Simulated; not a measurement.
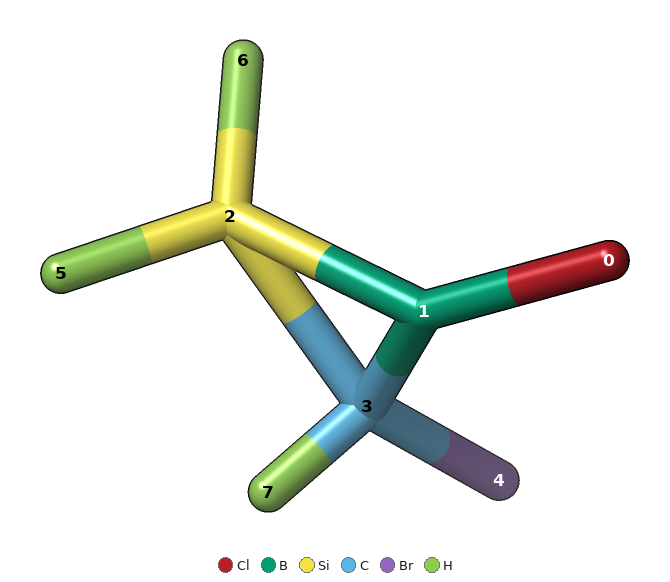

Starting geometry of the run. Atoms are numbered from 0, in the order of the input.

Input:

```yaml
crystal:
  periodic: [false, false, false]
  atoms:
    - {symbol: Cl, position_ang: [-2.608856, -0.771432, 0.386484]}
    - {symbol: B, position_ang: [-1.074937, 0.001574, 0.336718]}
    - {symbol: Si, position_ang: [0.770243, -0.228721, 0.887188]}
    - {symbol: C, position_ang: [-0.125616, 0.410990, -0.750228]}
    - {symbol: Br, position_ang: [-0.223163, -0.097910, -2.591303]}
    - {symbol: H, position_ang: [1.732693, 0.813107, 1.308109]}
    - {symbol: H, position_ang: [1.320222, -1.598573, 1.030342]}
    - {symbol: H, position_ang: [0.301615, 1.413765, -0.663110]}
basis:
  gaussian: {orbitals: def2-SVP}
hamiltonian: {xc: {name: BLYP}}
md: {timestep: 1 fs, n_steps: 30, ensemble: nve, temperature: 1500, initial_velocities: maxwell_boltzmann, seed: 618}
```

It was started with:

```sh
dft run in.yaml --threads 4 --pin off --events-out ev --progress --plain --max-ram 10444MiB
```

Output (its end):

```
mean field -92190.51381832 eV, -3387.9388938487 hartree, gradient 8.4e-6 eV, S^2 0.000000; 1 other end points of the search recorded, 0 dependent functions left out
the calculation of the forces begins
reference -92190.51418306 eV, -3387.9389072524 hartree; 40, 40 occupied and 71, 71 virtual orbitals, 1222 factors
md step    30: t =    30.00 fs  T =   546.4 K  F+E_penalty+E_count = -92190.51381832 eV  E_kin = 0.423758 eV  conserved = -92190.09006053 eV  (31 SCF iters)
Total energy: -92190.51418306 eV, -3387.9389072524 hartree
Atom 0 at    -2.820053    -0.827228     0.500560 Å, force     1.885075     1.045086     0.446830 eV/Å
Atom 1 at    -1.163359     0.079364     0.508108 Å, force    -0.455410    -1.359624    -1.626331 eV/Å
Atom 2 at     0.903878    -0.208570     0.857546 Å, force    -0.967948     0.248242    -0.713487 eV/Å
Atom 3 at    -0.222047     0.383505    -0.724295 Å, force    -0.414076     0.890663     1.280876 eV/Å
Atom 4 at    -0.150897    -0.083657    -2.653381 Å, force    -0.299479    -0.105038     0.331425 eV/Å
Atom 5 at     2.219304     0.465582     0.761989 Å, force     0.107770     0.664021     0.368699 eV/Å
Atom 6 at     1.338581    -1.611091     1.172881 Å, force    -0.413399    -0.193928    -0.192520 eV/Å
Atom 7 at    -0.130426     1.538021    -0.671648 Å, force     0.557466    -1.189422     0.104509 eV/Å
Dipole moment:     0.240707     0.150201     0.307123 e Å
```

The calculation finished and met its thresholds.

Cost: the run behind this (8 atoms in its input) took 74 s of wall time on 4 threads (processor not recorded). The program was a development build.
